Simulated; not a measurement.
# Ionisation energy of 2H-MoTe₂ under Ga₂S₂

2H-MoTe₂ under Ga₂S₂ between vacuum on both sides (PBE-D3(BJ), 18 × 18 k-points in the plane). The curve is the electrostatic potential energy of an electron, averaged over planes parallel to the surface; zero is the valence edge.

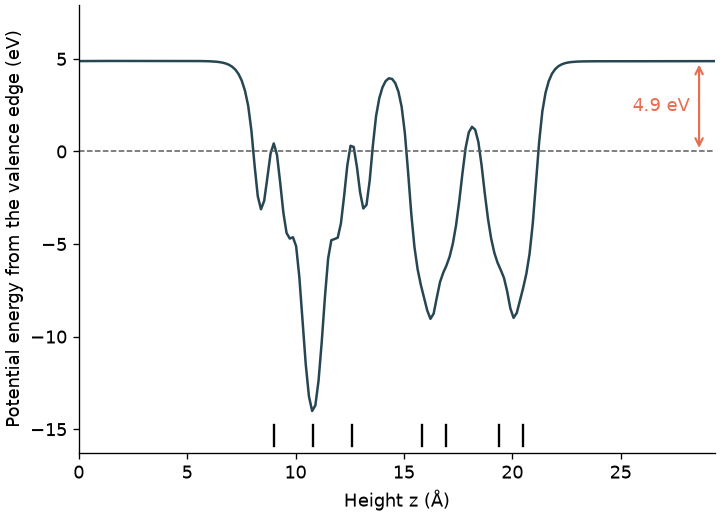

Away from the layers the potential is flat, and its height above the valence edge is the ionisation energy: 4.9 eV on both faces. The ticks at the foot mark the seven atomic layers, 11.5 Å from the first to the last. Near the atoms the curve depends on how their cores are smoothed; only its flat parts count here. PBE puts the valence edge too high as a rule, so measured ionisation energies tend to be larger. Both sheets share one cell in the plane, so at least one of them is strained.

Values given without a source come from calculations.

Cost of the run (SCF, bands and DOS, PBE-D3(BJ), Ga2Te2MoS2, 7 atoms, k-mesh 18×18×1, cutoff 420 eV): 71 s of wall time on 4 threads of Intel Xeon at 2.50GHz (Skylake/Cascade Lake), shared host.
